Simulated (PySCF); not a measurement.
# C5H8O (SMILES C=CCC1CO1): levels of theory compared

We compute a comparison of 6 runs (HF/STO-3G, HF/pcseg-1, B3LYP/6-31G*, TPSSh/6-31G*, PBE0/def2-SVP) of C5H8O. 

Program for the calculation: PySCF 2.14.0.

## (1) Starting point

C5H8O: 14 atoms, total charge 0, spin state singlet. SMILES: `C=CCC1CO1`. The shape is that of a PBE0-D4/def2-TZVP optimisation. This is one conformer, not always the lowest.

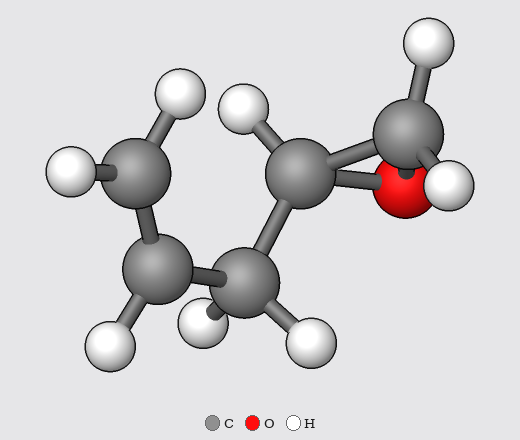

The structure, seen from a chosen angle (carbon grey, oxygen red, hydrogen white).

## (2) Energy and gradient at HF/STO-3G (run 1)

Contents of mol.xyz:

```xyz
14

C     -1.874200    -0.039900     0.649600
C     -0.766100     0.144200     1.354300
C      0.633800     0.000000     0.850300
C      0.746800    -0.535300    -0.544000
C      0.819900     0.347000    -1.703400
O      1.978800    -0.303000    -1.207900
H     -1.852400    -0.322500    -0.397200
H     -2.851000     0.090100     1.100100
H     -0.853200     0.430500     2.400100
H      1.193000    -0.655000     1.530400
H      1.144400     0.969700     0.895100
H      0.347100    -1.537100    -0.698000
H      0.788600     1.423300    -1.548400
H      0.470800     0.001800    -2.673400
```

Contents of job.py:

```python
from pyscf import gto

mol = gto.Mole()
mol.atom = 'mol.xyz'
mol.charge = 0
mol.basis = 'sto-3g'
mol.verbose = 4
mol.max_memory = 1860
mol.spin = 0
mol.build()

hf = mol.RHF()
hf.conv_tol = 1e-10
hf.kernel()
if not hf.converged:
    hf = hf.newton().run(hf.mo_coeff, hf.mo_occ)

energy = hf.e_tot
print('E = %.10f Eh' % energy)
grad = hf.nuc_grad_method().kernel()
hf.analyze()
```

Command:

```console
$ OMP_NUM_THREADS=1 python job.py
```

Output:

```text
PySCF version 2.14.0

[... 68 lines left out ...]
converged SCF energy = -265.443596321937
[... 16 lines left out ...]
Two-electron Energy =                  320.376969074486908
[... 5 lines left out ...]
MO #2   energy= -11.098447187583   occ= 2
[... 3 lines left out ...]
MO #6   energy= -11.0145617119898  occ= 2
[... 3 lines left out ...]
MO #10  energy= -0.863514244434681 occ= 2
[... 3 lines left out ...]
MO #14  energy= -0.610587069986006 occ= 2
[... 3 lines left out ...]
MO #18  energy= -0.487323646831628 occ= 2
[... 3 lines left out ...]
MO #22  energy= -0.357241576651534 occ= 2
[... 3 lines left out ...]
MO #26  energy= 0.575511073978353  occ= 0
[... 3 lines left out ...]
MO #30  energy= 0.687564556529311  occ= 0
[... 3 lines left out ...]
MO #34  energy= 0.749683746427823  occ= 0
[... 3 lines left out ...]
MO #38  energy= 1.03232378973546   occ= 0
[... 16 lines left out ...]
pop of  2 C 2pz           0.99795
pop of  3 C 1s            1.99982
pop of  3 C 2s            1.02465
pop of  3 C 2px           0.94123
pop of  3 C 2py           1.02396
pop of  3 C 2pz           0.96015
pop of  4 C 1s            1.99981
pop of  4 C 2s            1.02651
pop of  4 C 2px           0.97618
pop of  4 C 2py           0.99741
pop of  4 C 2pz           1.01010
pop of  5 O 1s            1.99992
pop of  5 O 2s            1.79239
pop of  5 O 2px           1.23655
pop of  5 O 2py           1.65708
pop of  5 O 2pz           1.48696
pop of  6 H 1s            0.96433
pop of  7 H 1s            0.96301
pop of  8 H 1s            0.96728
pop of  9 H 1s            0.95788
pop of  10 H 1s           0.95693
pop of  11 H 1s           0.96487
pop of  12 H 1s           0.96039
pop of  13 H 1s           0.95966
 ** Mulliken atomic charges  **
charge of    0C =     -0.09569
charge of    1C =     -0.02026
charge of    2C =     -0.05697
charge of    3C =      0.05020
charge of    4C =     -0.01002
charge of    5O =     -0.17290
charge of    6H =      0.03567
charge of    7H =      0.03699
charge of    8H =      0.03272
charge of    9H =      0.04212
charge of   10H =      0.04307
charge of   11H =      0.03513
charge of   12H =      0.03961
charge of   13H =      0.04034
Dipole moment(X, Y, Z, Debye): -1.21701,  0.27573,  0.35707
```

Run time: 2.8 s. Hardware: 1 thread of Intel Xeon at 2.70GHz, shared host; peak memory 0.12 GiB.

## (3) Energy and gradient at HF/pcseg-1 (run 2)

Contents of run.py:

```python
# C=CCC1CO1
from pyscf import gto

mol = gto.Mole()
mol.atom = '''
C     -3.541725    -0.075400     1.227566
C     -1.447719     0.272499     2.559256
C      1.197708     0.000000     1.606834
C      1.411247    -1.011570    -1.028011
C      1.549386     0.655735    -3.218959
O      3.739390    -0.572587    -2.282600
H     -3.500529    -0.609437    -0.750599
H     -5.387609     0.170264     2.078888
H     -1.612314     0.813527     4.535532
H      2.254443    -1.237771     2.892037
H      2.162603     1.832467     1.691494
H      0.655924    -2.904698    -1.319029
H      1.490238     2.689647    -2.926052
H      0.889683     0.003402    -5.051994
'''
mol.max_memory = 1860
mol.verbose = 3
mol.basis = 'pcseg-1'
mol.spin = 0
mol.unit = 'bohr'
mol.build()

calc0 = mol.RHF()
calc0.conv_tol = 1e-10
calc0.kernel()
if not calc0.converged:
    calc0 = calc0.newton().run(calc0.mo_coeff, calc0.mo_occ)

e_final = calc0.e_tot
print('Final energy', e_final)
grad = calc0.nuc_grad_method().kernel()
calc0.analyze()
```

Command:

```console
$ OMP_NUM_THREADS=1 python run.py
```

Output:

```text
converged SCF energy = -268.711855986783
[... 12 lines left out ...]
MO #3   energy= -11.2755779654509  occ= 2
[... 10 lines left out ...]
MO #14  energy= -0.663776581857922 occ= 2
[... 10 lines left out ...]
MO #25  energy= 0.16106838046439   occ= 0
[... 10 lines left out ...]
MO #36  energy= 0.405799229009819  occ= 0
[... 10 lines left out ...]
MO #47  energy= 0.770791345672948  occ= 0
[... 10 lines left out ...]
MO #58  energy= 0.965422192506526  occ= 0
[... 10 lines left out ...]
MO #69  energy= 1.5335183930178    occ= 0
[... 10 lines left out ...]
MO #80  energy= 2.0681577569408    occ= 0
[... 10 lines left out ...]
MO #91  energy= 2.37049936442028   occ= 0
[... 10 lines left out ...]
MO #102 energy= 2.76108907993023   occ= 0
[... 10 lines left out ...]
MO #113 energy= 3.23354037491047   occ= 0
[... 10 lines left out ...]
MO #124 energy= 3.89318150774086   occ= 0
[... 15 lines left out ...]
Dipole moment(X, Y, Z, Debye): -2.09769,  0.49179,  0.42917
```

It took 22 s on 1 thread of Intel Xeon at 2.70GHz, shared host; peak memory 0.34 GiB.

## (4) Energy and gradient at B3LYP/6-31G(d) (spherical functions) (run 3)

Contents of calc.py:

```python
from pyscf import gto, dft

system = gto.M(
    atom='''
C     -1.874200    -0.039900     0.649600
C     -0.766100     0.144200     1.354300
C      0.633800     0.000000     0.850300
C      0.746800    -0.535300    -0.544000
C      0.819900     0.347000    -1.703400
O      1.978800    -0.303000    -1.207900
H     -1.852400    -0.322500    -0.397200
H     -2.851000     0.090100     1.100100
H     -0.853200     0.430500     2.400100
H      1.193000    -0.655000     1.530400
H      1.144400     0.969700     0.895100
H      0.347100    -1.537100    -0.698000
H      0.788600     1.423300    -1.548400
H      0.470800     0.001800    -2.673400
''',
    max_memory=1860,
    basis='6-31g*',
    verbose=4,
)

calc0 = dft.RKS(system, xc='b3lyp')
calc0.conv_tol = 1e-10
calc0.grids.level = 5
calc0.kernel()
if not calc0.converged:
    calc0 = calc0.newton().run(calc0.mo_coeff, calc0.mo_occ)

e_final = calc0.e_tot
print(f'total energy: {e_final:.8f} hartree')
grad = calc0.nuc_grad_method().kernel()
dip = calc0.dip_moment()
pop, q = calc0.mulliken_pop()
```

Command:

```console
$ OMP_NUM_THREADS=1 python calc.py
```

Output:

```text
PySCF version 2.14.0

[... 84 lines left out ...]
converged SCF energy = -270.49176117415
total energy: -270.49176117 hartree
[... 12 lines left out ...]
Dipole moment(X, Y, Z, Debye): -1.54512,  0.37709,  0.42752
[... 76 lines left out ...]
pop of  5 O 2pz           0.96905
pop of  5 O 3px           0.46007
pop of  5 O 3py           0.61063
pop of  5 O 3pz           0.56742
pop of  5 O 3dxy          0.00912
pop of  5 O 3dyz          0.00183
pop of  5 O 3dz^2         0.00437
pop of  5 O 3dxz          0.01077
pop of  5 O 3dx2-y2       0.00904
pop of  6 H 1s            0.53124
pop of  6 H 2s            0.33244
pop of  7 H 1s            0.53052
pop of  7 H 2s            0.33074
pop of  8 H 1s            0.53413
pop of  8 H 2s            0.33825
pop of  9 H 1s            0.52729
pop of  9 H 2s            0.31497
pop of  10 H 1s           0.52628
pop of  10 H 2s           0.31475
pop of  11 H 1s           0.53695
pop of  11 H 2s           0.31822
pop of  12 H 1s           0.53531
pop of  12 H 2s           0.31750
pop of  13 H 1s           0.53556
pop of  13 H 2s           0.31859
 ** Mulliken atomic charges  **
charge of    0C =     -0.33525
charge of    1C =     -0.05707
charge of    2C =     -0.32507
charge of    3C =      0.11345
charge of    4C =     -0.10124
charge of    5O =     -0.45208
charge of    6H =      0.13632
charge of    7H =      0.13874
charge of    8H =      0.12762
charge of    9H =      0.15774
charge of   10H =      0.15897
charge of   11H =      0.14483
charge of   12H =      0.14719
charge of   13H =      0.14585
```

It took 48 s on 1 thread of Intel Xeon at 2.70GHz, shared host; peak memory 1 GiB.

Runs 4 to 5 aren't shown in full; the table further down has their settings and results.

## (5) Energy and forces at PBE0/def2-SVP (run 6)

Contents of calc.py:

```python
from pyscf import gto, dft

mol = gto.M(
    atom='''
C     -1.874200    -0.039900     0.649600
C     -0.766100     0.144200     1.354300
C      0.633800     0.000000     0.850300
C      0.746800    -0.535300    -0.544000
C      0.819900     0.347000    -1.703400
O      1.978800    -0.303000    -1.207900
H     -1.852400    -0.322500    -0.397200
H     -2.851000     0.090100     1.100100
H     -0.853200     0.430500     2.400100
H      1.193000    -0.655000     1.530400
H      1.144400     0.969700     0.895100
H      0.347100    -1.537100    -0.698000
H      0.788600     1.423300    -1.548400
H      0.470800     0.001800    -2.673400
''',
    basis='def2-svp',
    verbose=3,
    max_memory=1860,
)

myscf = dft.RKS(mol)
myscf.xc = 'pbe0'
myscf.conv_tol = 1e-10
myscf.grids.level = 5
myscf.kernel()
if not myscf.converged:
    myscf = myscf.newton().run(myscf.mo_coeff, myscf.mo_occ)

e_final = myscf.e_tot
print('E(%s) = %.9f' % ('PBE0', e_final))
grad = myscf.nuc_grad_method().kernel()
dip = myscf.dip_moment()
pop, q = myscf.mulliken_pop()
```

Command:

```console
$ OMP_NUM_THREADS=1 python calc.py
```

Output:

```text
converged SCF energy = -269.983760136466
[... 9 lines left out ...]
Dipole moment(X, Y, Z, Debye): -1.54143,  0.39951,  0.41433
[... 100 lines left out ...]
pop of  9 H 1s            0.74216
pop of  9 H 2s            0.17889
pop of  9 H 2px           0.00730
pop of  9 H 2py           0.00853
pop of  9 H 2pz           0.00817
pop of  10 H 1s           0.74163
pop of  10 H 2s           0.19110
pop of  10 H 2px          0.00675
pop of  10 H 2py          0.01273
pop of  10 H 2pz          0.00423
pop of  11 H 1s           0.75296
pop of  11 H 2s           0.17375
pop of  11 H 2px          0.00492
pop of  11 H 2py          0.01365
pop of  11 H 2pz          0.00314
pop of  12 H 1s           0.75128
pop of  12 H 2s           0.17982
pop of  12 H 2px          0.00361
pop of  12 H 2py          0.01538
pop of  12 H 2pz          0.00408
pop of  13 H 1s           0.75141
pop of  13 H 2s           0.17487
pop of  13 H 2px          0.00507
pop of  13 H 2py          0.00478
pop of  13 H 2pz          0.01327
 ** Mulliken atomic charges  **
charge of    0C =     -0.06269
charge of    1C =     -0.14234
charge of    2C =      0.11020
charge of    3C =     -0.07639
charge of    4C =      0.14727
charge of    5O =     -0.34599
charge of    6H =      0.04158
charge of    7H =      0.04745
charge of    8H =      0.03437
charge of    9H =      0.05494
charge of   10H =      0.04356
charge of   11H =      0.05159
charge of   12H =      0.04582
charge of   13H =      0.05060
```

It took 68 s on 1 thread of Intel Xeon at 2.70GHz, shared host; peak memory 1.3 GiB.

## (6) The series

| run | level | integration grid | Cartesian functions | energy (Eh) | dipole moment (D) | HOMO energy (eV) | LUMO energy (eV) | wall time |
| --- | --- | --- | --- | --- | --- | --- | --- | --- |
| 1 | HF/STO-3G | – | no | -265.443596 | 1.30 | -8.60 | 8.61 | 2.8 s |
| 2 | HF/pcseg-1 | – | no | -268.711856 | 2.20 | -10.13 | 4.19 | 22 s |
| 3 | B3LYP/6-31G* (spherical functions) | 5 | no | -270.491761 | 1.65 | -7.05 | 0.58 | 48 s |
| 4 | TPSSh/6-31G* (spherical functions) | 5 | no | -270.513285 | 1.63 | -6.58 | 0.30 | 83 s |
| 5 | B3LYP/6-31G* (Cartesian functions) | 5 | yes | -270.496879 | 1.65 | -7.05 | 0.58 | 48 s |
| 6 | PBE0/def2-SVP | 5 | no | -269.983760 | 1.65 | -7.55 | 0.46 | 68 s |

## (7) What came out

| quantity | value |
| --- | --- |
| run 6: total energy | -269.98376 Eh |
| run 6: dipole moment | 1.65 D |
| run 6: HOMO energy | -7.55 eV |
| run 6: LUMO energy | 0.46 eV |
| run 6: HOMO–LUMO gap | 8.01 eV |
| run 6: largest force on an atom | 0.470 eV/Å |

What this shows: The dipole moment (its size) runs from 1.30 D (HF/STO-3G) to 2.20 D (HF/pcseg-1). The HOMO–LUMO gap runs from 6.89 eV (TPSSh/6-31G*) to 17.21 eV (HF/STO-3G). The two ends differ in method and basis. Totals of different functionals can't be ranked against each other. In run 1 the basis is minimal, so the values are rough. All runs together took 4.5 min, the longest 83 s.
